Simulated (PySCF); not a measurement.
**PH3: NMR shifts at several levels of theory**

Aim: compute the NMR shifts of PH3 (`P`) at several levels, and see how far they spread and what each costs.

The runs use PySCF 2.14.0, with density-fitted response routines of our own; the level of theory stands in each step. All values are computed, except where a source is named. Atoms count from 0, in the outputs and in this text.

### 1 Starting geometry

4 atoms, charge 0, multiplicity 1; geometry from: GFN2-xTB.

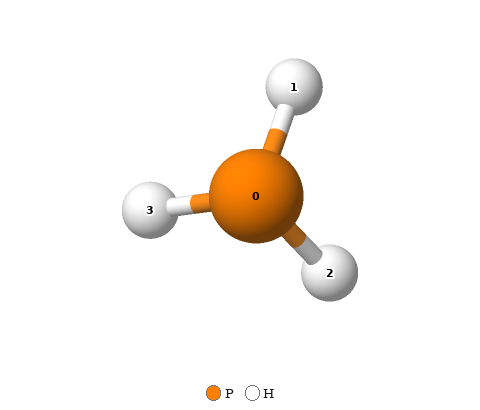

As it starts; phosphorus orange, hydrogen white, atoms numbered; sticks join atoms by distance.

### 2 Shielding tensors: WP04/cc-pVTZ

The job: settings as JSON, then the geometry in Å.

```
{"job": {"kind": "nmr", "xc": "WP04", "basis": "cc-pVTZ", "pop": false}, "charge": 0, "multiplicity": 1}
P     -0.001477     0.003466     0.570380
H     -0.558658     1.008622    -0.205648
H      1.158342    -0.016325    -0.189555
H     -0.587973    -0.990990    -0.198030
```

Method: GIAO WP04/cc-pVTZ NMR shielding, non-relativistic, gas phase.

On the command line:

```bash
$ OMP_NUM_THREADS=1 python probes_run.py task.json out
```

This one command runs all jobs of the session in turn.

Log:

```text
coarse grid: 3488 points
cycle   1  E = -346.8599949566  dE = -1.398e-01  |g| = 1.631e-01  |ddm| = 3.404e+00
cycle   2  E = -346.8632376163  dE = -3.243e-03  |g| = 1.436e-01  |ddm| = 8.186e-01
cycle   3  E = -346.8687040282  dE = -5.466e-03  |g| = 1.006e-02  |ddm| = 2.683e-01
cycle   4  E = -346.8687321094  dE = -2.808e-05  |g| = 5.087e-03  |ddm| = 2.383e-02
cycle   5  E = -346.8687417845  dE = -9.675e-06  |g| = 4.020e-04  |ddm| = 1.076e-02
final grid: 28048 points
cycle   6  E = -346.8727619881  dE = -9.456e-06  |g| = 1.063e-03  |ddm| = 2.879e-02
cycle   7  E = -346.8727620588  dE = -7.070e-08  |g| = 5.323e-04  |ddm| = 2.357e-03
cycle   8  E = -346.8727621078  dE = -4.896e-08  |g| = 1.451e-04  |ddm| = 1.038e-03
cycle   9  E = -346.8727621145  dE = -6.705e-09  |g| = 2.564e-05  |ddm| = 3.559e-04
cycle  10  E = -346.8727621148  dE = -2.528e-10  |g| = 2.310e-06  |ddm| = 5.783e-05
converged SCF energy = -346.8727621148

GIAO shielding tensors (ppm)
atom      isotropic    diamagn.    paramagn.     s11        s22        s33       span
  0 P      561.467     973.165    -411.698    527.400    578.478    578.524     51.124
  1 H       30.916      30.956      -0.040     26.927     28.133     37.687     10.760
  2 H       30.915      30.954      -0.038     26.926     28.133     37.687     10.761
  3 H       30.913      30.954      -0.041     26.925     28.131     37.685     10.760
```

It took 1.1 s on 1 thread, shared host.

The references, computed at this level on geometries of the same kind, shield at (ppm): 1H TMS 32.12, 31P PH3 561.5. Their shielding less the atom's gives the shift. The references are single molecules in the gas phase, so shifts against H2O, NH3, PH3, H3PO4 or CFCl3 are not on the usual liquid scales and can be off by tens of ppm. This molecule is itself the reference for 31P, where its shift is zero by definition. Atoms listed in one row are averaged.

| atoms | environment | σ (ppm) | δ (ppm) |
| --- | --- | --- | --- |
| H1, H2, H3 | hydrogen on a phosphorus | 30.91 | 1.21 |
| P0 | phosphorus bonded to 3 H | 561.5 | 0.0 |

### 3 Nuclear shieldings: B97-2/cc-pVTZ

The job: settings as JSON, then the geometry in Å.

```
{"job": {"kind": "nmr", "xc": "B97-2", "basis": "cc-pVTZ", "pop": false}, "charge": 0, "multiplicity": 1}
P     -0.001477     0.003466     0.570380
H     -0.558658     1.008622    -0.205648
H      1.158342    -0.016325    -0.189555
H     -0.587973    -0.990990    -0.198030
```

Level: GIAO B97-2/cc-pVTZ NMR shielding, non-relativistic, gas phase.

Log:

```text
coarse grid: 3488 points
cycle   1  E = -343.1671143829  dE = -1.378e-01  |g| = 8.848e-02  |ddm| = 3.067e+00
cycle   2  E = -343.1688140969  dE = -1.700e-03  |g| = 6.243e-02  |ddm| = 4.682e-01
cycle   3  E = -343.1700313844  dE = -1.217e-03  |g| = 1.077e-02  |ddm| = 1.513e-01
cycle   4  E = -343.1700516401  dE = -2.026e-05  |g| = 1.757e-03  |ddm| = 1.399e-02
cycle   5  E = -343.1700525491  dE = -9.090e-07  |g| = 5.952e-04  |ddm| = 4.426e-03
final grid: 28048 points
cycle   6  E = -343.1754825097  dE = -7.191e-06  |g| = 1.433e-03  |ddm| = 3.165e-02
cycle   7  E = -343.1754827144  dE = -2.048e-07  |g| = 1.034e-03  |ddm| = 3.752e-03
cycle   8  E = -343.1754829644  dE = -2.500e-07  |g| = 7.137e-05  |ddm| = 1.896e-03
cycle   9  E = -343.1754829661  dE = -1.653e-09  |g| = 2.518e-05  |ddm| = 1.633e-04
cycle  10  E = -343.1754829663  dE = -2.427e-10  |g| = 8.381e-07  |ddm| = 4.307e-05
converged SCF energy = -343.1754829663

GIAO shielding tensors (ppm)
atom      isotropic    diamagn.    paramagn.     s11        s22        s33       span
  0 P      614.727     969.407    -354.680    569.458    637.341    637.383     67.925
  1 H       30.504      30.307       0.197     26.228     27.365     37.918     11.690
  2 H       30.504      30.305       0.198     26.228     27.365     37.918     11.690
  3 H       30.502      30.306       0.196     26.226     27.364     37.915     11.689
```

It took 0.9 s on 1 thread, shared host.

This run: δ P0 0.0, H1 1.36 ppm (means over like atoms).

### 4 Shielding tensors: BHandHLYP/cc-pVTZ

The job: settings as JSON, then the geometry in Å.

```
{"job": {"kind": "nmr", "xc": "BHandHLYP", "basis": "cc-pVTZ", "pop": false}, "charge": 0, "multiplicity": 1}
P     -0.001477     0.003466     0.570380
H     -0.558658     1.008622    -0.205648
H      1.158342    -0.016325    -0.189555
H     -0.587973    -0.990990    -0.198030
```

Method: GIAO BHandHLYP/cc-pVTZ NMR shielding, non-relativistic, gas phase.

Log:

```text
coarse grid: 3488 points
cycle   1  E = -343.1440017820  dE = -1.656e-01  |g| = 8.898e-02  |ddm| = 2.924e+00
cycle   2  E = -343.1476417386  dE = -3.640e-03  |g| = 3.447e-02  |ddm| = 2.601e-01
cycle   3  E = -343.1480315759  dE = -3.898e-04  |g| = 1.184e-02  |ddm| = 8.878e-02
cycle   4  E = -343.1480839030  dE = -5.233e-05  |g| = 1.850e-03  |ddm| = 2.171e-02
cycle   5  E = -343.1480851371  dE = -1.234e-06  |g| = 2.408e-04  |ddm| = 3.735e-03
final grid: 28048 points
cycle   6  E = -343.1497969391  dE = -1.911e-06  |g| = 3.840e-04  |ddm| = 1.418e-02
cycle   7  E = -343.1497969717  dE = -3.258e-08  |g| = 1.583e-04  |ddm| = 1.385e-03
cycle   8  E = -343.1497969777  dE = -6.010e-09  |g| = 2.682e-05  |ddm| = 2.901e-04
cycle   9  E = -343.1497969778  dE = -1.817e-10  |g| = 4.940e-06  |ddm| = 5.999e-05
converged SCF energy = -343.1497969778

GIAO shielding tensors (ppm)
atom      isotropic    diamagn.    paramagn.     s11        s22        s33       span
  0 P      610.103     968.096    -357.993    569.550    630.359    630.400     60.850
  1 H       30.557      30.343       0.214     26.322     27.407     37.941     11.619
  2 H       30.556      30.341       0.216     26.322     27.406     37.941     11.619
  3 H       30.554      30.341       0.214     26.320     27.405     37.939     11.618
```

Wall time 0.8 s (1 thread, shared host).

Key values: δ P0 0.0, H1 1.41 ppm (means over like atoms).

### 5 Shielding tensors: CAM-B3LYP/cc-pVTZ

The job: settings as JSON, then the geometry in Å.

```
{"job": {"kind": "nmr", "xc": "CAM-B3LYP", "basis": "cc-pVTZ", "pop": false}, "charge": 0, "multiplicity": 1}
P     -0.001477     0.003466     0.570380
H     -0.558658     1.008622    -0.205648
H      1.158342    -0.016325    -0.189555
H     -0.587973    -0.990990    -0.198030
```

Method: GIAO CAM-B3LYP/cc-pVTZ NMR shielding, non-relativistic, gas phase.

Log:

```text
coarse grid: 3488 points
cycle   1  E = -343.1515720647  dE = -1.721e-01  |g| = 9.266e-02  |ddm| = 2.924e+00
cycle   2  E = -343.1548324305  dE = -3.260e-03  |g| = 3.880e-02  |ddm| = 2.808e-01
cycle   3  E = -343.1553158020  dE = -4.834e-04  |g| = 1.123e-02  |ddm| = 9.482e-02
cycle   4  E = -343.1553586482  dE = -4.285e-05  |g| = 2.758e-03  |ddm| = 1.989e-02
cycle   5  E = -343.1553611917  dE = -2.543e-06  |g| = 3.120e-04  |ddm| = 6.232e-03
final grid: 28048 points
cycle   6  E = -343.1582737609  dE = -2.833e-06  |g| = 4.281e-04  |ddm| = 1.545e-02
cycle   7  E = -343.1582737989  dE = -3.798e-08  |g| = 1.245e-04  |ddm| = 1.576e-03
cycle   8  E = -343.1582738031  dE = -4.219e-09  |g| = 4.029e-05  |ddm| = 2.620e-04
cycle   9  E = -343.1582738035  dE = -3.589e-10  |g| = 6.337e-06  |ddm| = 7.396e-05
converged SCF energy = -343.1582738035

GIAO shielding tensors (ppm)
atom      isotropic    diamagn.    paramagn.     s11        s22        s33       span
  0 P      604.947     969.122    -364.175    559.806    627.496    627.539     67.732
  1 H       30.499      30.197       0.302     26.246     27.354     37.898     11.651
  2 H       30.499      30.196       0.303     26.246     27.353     37.897     11.651
  3 H       30.497      30.196       0.301     26.244     27.352     37.895     11.651
```

Run time: 1.2 s. Hardware: 1 thread, shared host.

In short: δ P0 0.0, H1 1.35 ppm (means over like atoms).

### 6 NMR shieldings: wB97X-D/cc-pVTZ

The job: settings as JSON, then the geometry in Å.

```
{"job": {"kind": "nmr", "xc": "wB97X-D", "basis": "cc-pVTZ", "pop": false}, "charge": 0, "multiplicity": 1}
P     -0.001477     0.003466     0.570380
H     -0.558658     1.008622    -0.205648
H      1.158342    -0.016325    -0.189555
H     -0.587973    -0.990990    -0.198030
```

Method: GIAO wB97X-D/cc-pVTZ NMR shielding, non-relativistic, gas phase.

Log:

```text
coarse grid: 3488 points
cycle   1  E = -343.1404100875  dE = -1.868e-01  |g| = 1.031e-01  |ddm| = 2.971e+00
cycle   2  E = -343.1449499989  dE = -4.540e-03  |g| = 4.147e-02  |ddm| = 2.880e-01
cycle   3  E = -343.1455148426  dE = -5.648e-04  |g| = 9.833e-03  |ddm| = 9.350e-02
cycle   4  E = -343.1455629072  dE = -4.806e-05  |g| = 3.289e-03  |ddm| = 2.240e-02
cycle   5  E = -343.1455674831  dE = -4.576e-06  |g| = 4.338e-04  |ddm| = 9.283e-03
final grid: 28048 points
cycle   6  E = -343.1520599981  dE = -2.039e-05  |g| = 1.497e-03  |ddm| = 3.341e-02
cycle   7  E = -343.1520606316  dE = -6.335e-07  |g| = 3.611e-04  |ddm| = 4.331e-03
cycle   8  E = -343.1520606887  dE = -5.708e-08  |g| = 1.604e-04  |ddm| = 1.248e-03
cycle   9  E = -343.1520606970  dE = -8.257e-09  |g| = 3.207e-05  |ddm| = 2.970e-04
cycle  10  E = -343.1520606977  dE = -7.317e-10  |g| = 5.485e-06  |ddm| = 1.489e-04
converged SCF energy = -343.1520606977

GIAO shielding tensors (ppm)
atom      isotropic    diamagn.    paramagn.     s11        s22        s33       span
  0 P      612.736     969.416    -356.680    566.281    635.934    635.992     69.711
  1 H       30.478      30.328       0.150     26.189     27.304     37.941     11.752
  2 H       30.475      30.320       0.155     26.187     27.300     37.939     11.752
  3 H       30.476      30.326       0.150     26.186     27.302     37.939     11.752
```

It took 1 s on 1 thread, shared host.

This run: δ P0 0.0, H1 1.39 ppm (means over like atoms).

### 7 Shielding tensors: LC-wPBE/cc-pVTZ

The job: settings as JSON, then the geometry in Å.

```
{"job": {"kind": "nmr", "xc": "LC-wPBE", "basis": "cc-pVTZ", "pop": false}, "charge": 0, "multiplicity": 1}
P     -0.001477     0.003466     0.570380
H     -0.558658     1.008622    -0.205648
H      1.158342    -0.016325    -0.189555
H     -0.587973    -0.990990    -0.198030
```

Method: GIAO LC-wPBE/cc-pVTZ NMR shielding, non-relativistic, gas phase.

Log:

```text
coarse grid: 3488 points
cycle   1  E = -343.0349105935  dE = -2.039e-01  |g| = 1.226e-01  |ddm| = 2.878e+00
cycle   2  E = -343.0413085915  dE = -6.398e-03  |g| = 3.808e-02  |ddm| = 2.550e-01
cycle   3  E = -343.0418500068  dE = -5.414e-04  |g| = 9.245e-03  |ddm| = 7.624e-02
cycle   4  E = -343.0419273415  dE = -7.733e-05  |g| = 2.891e-03  |ddm| = 2.682e-02
cycle   5  E = -343.0419318836  dE = -4.542e-06  |g| = 6.759e-04  |ddm| = 8.515e-03
final grid: 28048 points
cycle   6  E = -343.0511406262  dE = -1.468e-05  |g| = 3.847e-03  |ddm| = 2.877e-02
cycle   7  E = -343.0511417359  dE = -1.110e-06  |g| = 1.507e-03  |ddm| = 4.882e-03
cycle   8  E = -343.0511420378  dE = -3.019e-07  |g| = 7.061e-05  |ddm| = 1.471e-03
cycle   9  E = -343.0511420412  dE = -3.374e-09  |g| = 2.485e-05  |ddm| = 2.460e-04
cycle  10  E = -343.0511420415  dE = -3.618e-10  |g| = 4.072e-06  |ddm| = 9.429e-05
converged SCF energy = -343.0511420415

GIAO shielding tensors (ppm)
atom      isotropic    diamagn.    paramagn.     s11        s22        s33       span
  0 P      617.949     969.445    -351.497    571.147    641.328    641.371     70.224
  1 H       30.413      30.235       0.178     26.054     27.161     38.026     11.972
  2 H       30.413      30.233       0.180     26.053     27.160     38.025     11.972
  3 H       30.411      30.234       0.177     26.052     27.159     38.023     11.971
```

It took 1.3 s on 1 thread, shared host.

In short: δ P0 0.0, H1 1.40 ppm (means over like atoms).

[end of part 1 of 2]
